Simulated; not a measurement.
**B2Ru: one candidate of a structure search**

The task: take a trial cell of B2Ru to zero force and stress.

Program: an electronic-structure code. Level of theory: DFT PBE, scalar-relativistic, plane waves, PAW. These are calculated values, not measurements.

1 further run of the same task is left out (for a known fault of the program).

## (1) The system as given

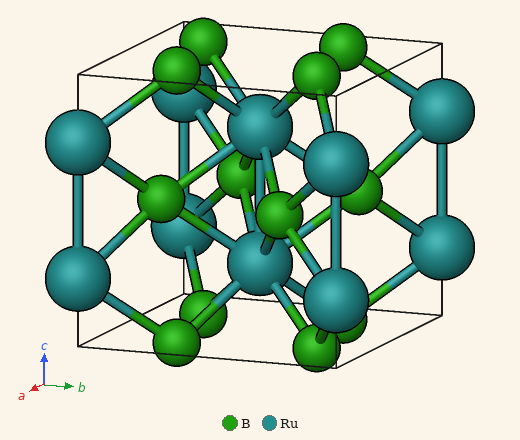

Start, viewed slightly off an axis; boron green, ruthenium teal. Atoms on the faces are drawn again on the opposite ones. The cell drawn here is the conventional one.

Structure file:

```cif
data_structure
_symmetry_space_group_name_H-M 'I4/mcm'
_symmetry_Int_Tables_number 140
_cell_length_a 5.0384
_cell_length_b 5.0384
_cell_length_c 5.0211
_cell_angle_alpha 90.000
_cell_angle_beta 90.000
_cell_angle_gamma 90.000
_cell_volume 127.46
loop_
_atom_site_label
_atom_site_type_symbol
_atom_site_symmetry_multiplicity
_atom_site_Wyckoff_symbol
_atom_site_fract_x
_atom_site_fract_y
_atom_site_fract_z
_atom_site_occupancy
B1 B 8 h 0.19891 0.69891 0.00000 1
Ru1 Ru 4 a 0.00000 0.00000 0.25000 1
```

The cell is invented: random cell by space group and Wyckoff sites (I4/mcm, No. 140). Lengths come from tabulated atomic sizes and are only a guess.

## (2) A first look at the guess

The input, input.yaml:

```yaml
crystal:
  lattice:
    - [-2.51922089, 2.51922089, 2.5105362]
    - [2.51922089, -2.51922089, 2.5105362]
    - [2.51922089, 2.51922089, -2.5105362]
  atoms:
    - { symbol: B, position: [0.6989062, 0.1989062, 0.8978124] }
    - { symbol: B, position: [0.3010938, 0.8010938, 0.1021876] }
    - { symbol: B, position: [0.8010938, 0.6989062, 0.5] }
    - { symbol: B, position: [0.1989062, 0.3010938, 0.5] }
    - { symbol: Ru, position: [0.25, 0.25, 0.0] }
    - { symbol: Ru, position: [0.75, 0.75, 0.0] }
basis:
  ecutwfc: 420
kpoints:
  mp_grid: { grid: [6, 6, 6] }
hamiltonian:
  xc: pbe
scf:
  occupations: { method: gaussian, width: 0.1 }
  lower_state_search: "off"
output:
  forces: true
  stress: true
  eigenvalues: true
```

Started as:

```sh
$ dft run input.yaml --threads 1 --pin off --max-ram 2560MiB --backend cpu --events-out ev --progress --plain --runs-dir out
```

The program printed (excerpt; [...] marks lines left out):

```text
Warning: RAYON_NUM_THREADS=1 ignored (pool sized by the plan → 1); use --threads N
[...]
Pseudopotentials: kind: paw
Pseudopotential: B, paw, valence charge 3, recommended cutoff 420 eV (normal), B.paw
Pseudopotential: Ru, paw, valence charge 16, recommended cutoff 420 eV (normal), Ru.paw
Functional definition: PBE
[...]
Crystal: 6 atoms, lattice volume = 63.732 Å³
Basis set: ecut = 420 eV, 1253 PW (Γ), exchange–correlation on 60×60×60 points (8 copies of the dense FFT grid, shifted against one another)
Bands: 28, of which v1, the nominal top of the filled ones, is band 22 counted from 1 (21 counted from 0)
Symmetry: 16 space group operations
Space group: I4/mcm (ITA 140), of the structure as read, at distance tolerance 4.0e-5 Å
[...]
SCF converged after 7 iterations
Free energy (F): -12377.197312 eV
[...]
E sigma→0 (E₀):  -12377.188995 eV
Entropy (-TS):   -0.016634 eV (-2.772 meV/atom)
Fermi energy:    14.513416 eV
[...]
--- Forces (eV/Å), atoms counted from 1 ---
  atom   1  B      0.61827841     0.61827841     0.00000000
  atom   2  B     -0.61827841    -0.61827841     0.00000000
  atom   3  B      0.61827841    -0.61827841    -0.00000000
  atom   4  B     -0.61827841     0.61827841    -0.00000000
  atom   5  Ru    -0.00000000     0.00000000     0.00000000
  atom   6  Ru     0.00000000    -0.00000000     0.00000000
[...]
--- Stress (GPa, compression-positive) ---
      -13.906620       0.000000       0.000000
        0.000000     -13.906620      -0.000000
        0.000000       0.000000      23.400752
  P = ⅓ Tr σ = -1.4708 GPa (-14.708 kbar)
--- Band table (eV; the first three rows and the last of 30) ---
[...]
```

It took 6.7 s on 1 thread of Intel Xeon at 2.50GHz (Skylake/Cascade Lake), shared host; peak memory 0.36 GiB.

Read-out: pressure -1.5 GPa, largest force 0.87 eV/Å, gap on this mesh none (metal). A cheap, loose relaxation comes first.

[end of part 1 of 3]
